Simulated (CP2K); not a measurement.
# HNO2 (nitrous acid): GFN1-xTB

What is the vertical ionisation energy of HNO2 (nitrous acid) at GFN1-xTB? 

Program for the calculation: CP2K 2026.2.

7 further runs of the same task are left out: 4 that didn't finish, 3 set aside as unsound or not needed.

**1. Starting point**

HNO2 has 4 atoms, charge 0, and is taken as a singlet. SMILES: `O=NO`. The coordinates come from a PBE0-D4/def2-TZVP relaxation.

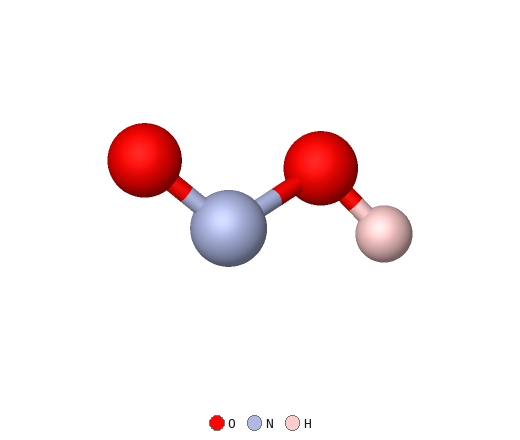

Viewed from a chosen angle; oxygen red, nitrogen light blue, hydrogen pink.

**2. The energy at GFN1-xTB**

Input file job.inp:

```
&GLOBAL
  PROJECT_NAME job
  RUN_TYPE ENERGY
  PRINT_LEVEL MEDIUM
&END GLOBAL

&FORCE_EVAL
  METHOD QS
  &DFT
    &QS
      METHOD XTB
      EPS_DEFAULT 1.0E-10
      &XTB
        GFN_TYPE 1
        CHECK_ATOMIC_CHARGES F
      &END XTB
    &END QS
    &POISSON
      PERIODIC NONE
      POISSON_SOLVER ANALYTIC
    &END POISSON
    &SCF
      SCF_GUESS ATOMIC
      EPS_SCF 1.0E-07
      MAX_SCF 100
      &DIAGONALIZATION
        ALGORITHM STANDARD
      &END DIAGONALIZATION
      &MIXING
        METHOD BROYDEN_MIXING
        ALPHA 0.3
        NBUFFER 8
      &END MIXING
    &END SCF
    &PRINT
      &MOMENTS
        PERIODIC F
        REFERENCE COM
        MAX_MOMENT 1
      &END MOMENTS
      &MO ON
        ENERGIES T
        OCCUPATION_NUMBERS T
        NDIGITS 6
        &EACH
          QS_SCF 0
        &END EACH
        ADD_LAST NUMERIC
      &END MO
      &HIRSHFELD OFF
      &END HIRSHFELD
    &END PRINT
  &END DFT
  &SUBSYS
    &CELL
      ABC 8.8 8.9 10.8
      PERIODIC NONE
    &END CELL
    &COORD
      O      0.413650     0.047230     1.437260
      N      0.320150    -0.419400     0.377370
      O     -0.362650     0.434660    -0.492650
      H     -0.371140    -0.062490    -1.321980
    &END COORD
    &TOPOLOGY
      &CENTER_COORDINATES
      &END CENTER_COORDINATES
    &END TOPOLOGY
  &END SUBSYS
&END FORCE_EVAL
```

The run is started by

```bash
$ OMP_NUM_THREADS=1 cp2k.psmp -i job.inp > job.out 2>&1
```

The log of the run, shortened:

```text
CP2K| version string:                                       CP2K version 2026.2
[...]
 GLOBAL| Method name                                                        CP2K
[...]
 GLOBAL| Run type                                                         ENERGY
[...]
                             - Atoms:                                          4
[...]
                             - Spherical basis functions:                     14
[...]
 Number of electrons:                                                         18
[...]
     1 NoMix/Diag. 0.30E+00    0.0     0.89957104       -12.8531564517 -1.29E+01
[...]
    21 Broy./Diag. 0.30E+00    0.0     0.00000002       -12.9911807109  2.23E-07
  *** SCF run converged in    21 steps ***
[...]
 TB_DIPOLE| Moment [Debye]          0.13317116      -1.92518415      -2.66520425
 TB_DIPOLE| Derivative [a.u.]       0.00000000       0.00000000       0.00000000
[...]
 ENERGY| Total FORCE_EVAL ( QS ) energy [hartree]            -12.991180710925093
[...]
```

Wall time 0.26 s (1 thread of Arm Neoverse V2, shared host).

**3. The doublet cation at the same level**

Input file qs.inp:

```
&GLOBAL
  PROJECT qs
  RUN_TYPE ENERGY
  PRINT_LEVEL MEDIUM
&END GLOBAL

&FORCE_EVAL
  METHOD Quickstep
  &DFT
    CHARGE 1
    MULTIPLICITY 2
    UNRESTRICTED_KOHN_SHAM T
    &QS
      METHOD XTB
      EPS_DEFAULT 1.0E-10
      &XTB
        GFN_TYPE 1
        CHECK_ATOMIC_CHARGES F
      &END XTB
    &END QS
    &POISSON
      PERIODIC NONE
      POISSON_SOLVER ANALYTIC
    &END POISSON
    &SCF
      SCF_GUESS ATOMIC
      EPS_SCF 1.0E-07
      MAX_SCF 100
      &DIAGONALIZATION
        ALGORITHM STANDARD
      &END DIAGONALIZATION
      &MIXING
        METHOD BROYDEN_MIXING
        ALPHA 0.3
        NBUFFER 8
      &END MIXING
    &END SCF
    &PRINT
      &MOMENTS
        PERIODIC F
        REFERENCE COM
        MAX_MOMENT 1
      &END MOMENTS
      &MO ON
        ENERGIES T
        OCCUPATION_NUMBERS T
        NDIGITS 6
        &EACH
          QS_SCF 0
        &END EACH
        ADD_LAST NUMERIC
      &END MO
      &HIRSHFELD OFF
      &END HIRSHFELD
    &END PRINT
  &END DFT
  &SUBSYS
    &CELL
      ABC 8.8 8.9 10.8
      PERIODIC NONE
    &END CELL
    &COORD
      O      0.413650     0.047230     1.437260
      N      0.320150    -0.419400     0.377370
      O     -0.362650     0.434660    -0.492650
      H     -0.371140    -0.062490    -1.321980
    &END COORD
    &TOPOLOGY
      &CENTER_COORDINATES
      &END CENTER_COORDINATES
    &END TOPOLOGY
  &END SUBSYS
&END FORCE_EVAL
```

The run is started by

```bash
$ OMP_NUM_THREADS=1 cp2k.psmp -i qs.inp > qs.out 2>&1
```

The log of the run, shortened:

```text
CP2K| version string:                                       CP2K version 2026.2
[...]
 GLOBAL| Method name                                                        CP2K
[...]
 GLOBAL| Run type                                                         ENERGY
[...]
                             - Atoms:                                          4
[...]
                             - Spherical basis functions:                     14
[...]
 Number of electrons:                                                          9
[...]
     1 NoMix/Diag. 0.30E+00    0.0     0.55535093       -12.1236538654 -1.21E+01
[...]
    22 Broy./Diag. 0.30E+00    0.0     9.5864E-09       -12.3325490303 -3.07E-08
  *** SCF run converged in    22 steps ***
[...]
 TB_DIPOLE| Moment [Debye]          0.24205223      -2.35557693      -3.00071684
 TB_DIPOLE| Derivative [a.u.]       0.00000000       0.00000000       0.00000000
[...]
 ENERGY| Total FORCE_EVAL ( QS ) energy [hartree]            -12.332549030306767
[...]
```

Run time: 0.28 s. Hardware: 1 thread of Arm Neoverse V2, shared host.

**4. Summary of results**

Level: GFN1-xTB.

```
                                               quantity         value
                             singlet HNO2: total energy  -12.99118 Eh
singlet HNO2: dipole moment (from atomic charges alone)        3.29 D
                              singlet HNO2: HOMO energy     -12.81 eV
                        singlet HNO2: dispersion energy  -1.27 kJ/mol
                           doublet cation: total energy  -12.33255 Eh
     doublet cation: HOMO energy (highest over α and β)     -23.03 eV
                      doublet cation: dispersion energy  -1.27 kJ/mol
     vertical ionisation energy (to the doublet cation)     17.922 eV
```

In words: Removing an electron at fixed nuclei costs 17.92 eV (413 kcal/mol). No empirical shift is applied, and without it xTB methods put this difference several eV too high. The dipole (singlet HNO2) comes from point charges on the atoms alone, without atomic dipoles, so it is partial.
